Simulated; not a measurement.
**CH$_{4}$BFO$_{2}$: density, localisation and related maps**

```xyz
9

B    -0.9721    0.8088   -0.9192
O    -0.4706   -0.3421    0.1344
C     0.8368   -0.3983    0.7297
O    -1.6978    0.3575   -1.8167
H    -0.7320   -1.1567   -0.3169
F    -0.4049    1.9242   -0.4546
H     0.8319   -1.1508    1.5167
H     1.0190    0.5859    1.1513
H     1.5897   -0.6285   -0.0250
```

The product side of a reaction path; geometry: PBE0-D4/def2-TZVP.

The calculation used RKS PBE0-D4/def2-TZVPP.

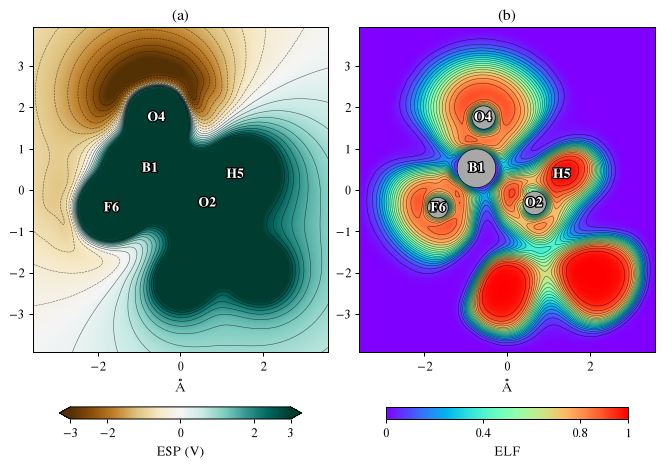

Figure 1. (a) electrostatic potential; (b) ELF on the plane of atoms O2, B1 and O4. Grey discs cover the atomic cores in the ELF map.

What does the map show?

Answer.
- The section cuts through B, O, H and F sites.
- B–O (1.24 Å): the ELF peaks at about 0.85 between the atoms: a polar covalent bond.
- B–F (1.33 Å): the ELF peaks at about 0.85 between the atoms; a shared but strongly polarised pair.
- O–H (0.97 Å): the ELF climbs to about 1 towards the hydrogen, as it does in any bond to H: a covalent bond by its length.
- The ELF also peaks beside F6 and O4, away from the bonds: lone-pair regions.
- In this plane, outside the dense part of the molecule, the potential is most negative (−3.2 V) near O4.

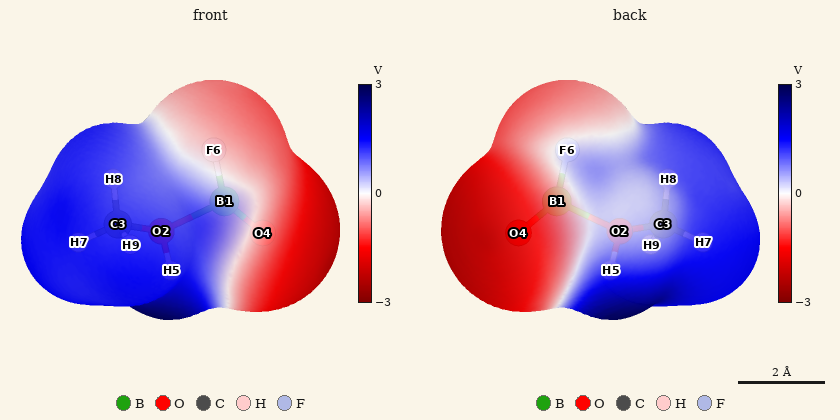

Figure 2. The molecular electrostatic potential painted on the density surface at 0.001 e/bohr³, seen from the front and from behind; the colour scale runs from red (negative) to blue (positive).

Where is the surface potential most negative and most positive?

Answer. The most negative region (about −2.4 V) lies over O4, the most positive (about +2.9 V) over H5. O4 is a likely acceptor of a hydrogen bond.

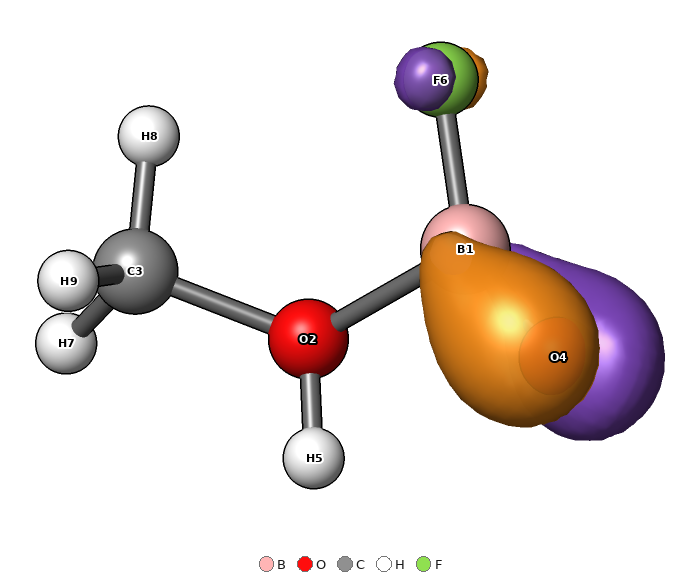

Figure 3. The HOMO−1 at ±0.3 Å⁻³ᐟ² (orange and purple are the two phases), seen at a tilt.

Where does this orbital lie, and at what energy?

Answer. Its weight (Hirshfeld) is mainly on O4 (about 70 %) and B1 (about 20 %). Its energy is −8.22 eV.

Cost: the PBE0-D4/def2-TZVPP run behind this (9 atoms in its input) took 6 s of wall time on 4 threads of Intel Xeon at 2.5 GHz. Launch command: `dft run in.yaml --threads 4 --pin off --events-out ev --progress --plain --max-ram 9574MiB`. The host was shared with other jobs. The program was a development build.
